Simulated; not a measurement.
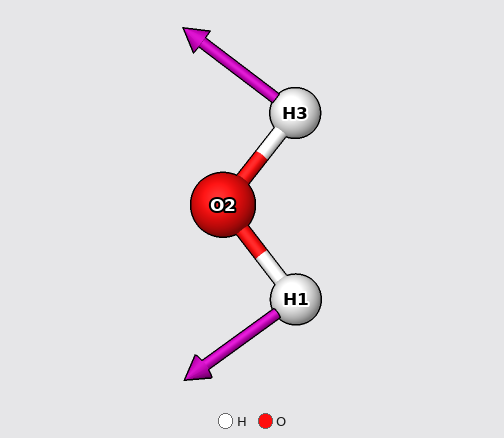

The arrows show one normal mode. Harmonic vibrations computed with RKS PBE0-D4/def2-TZVP at a stationary point of the same level.

**Describe the motion.**

Mostly H–O–H bending.

**Estimate its harmonic wavenumber.**

1623 cm⁻¹; it is mode 1 of 3 counted from the lowest.

Cost: the PBE0-D4/def2-TZVP vibrational analysis behind this (3 atoms in its input) took 0.5 s (wall time) on 4 threads of Arm Neoverse V2. The host was shared, and the program was a development build.
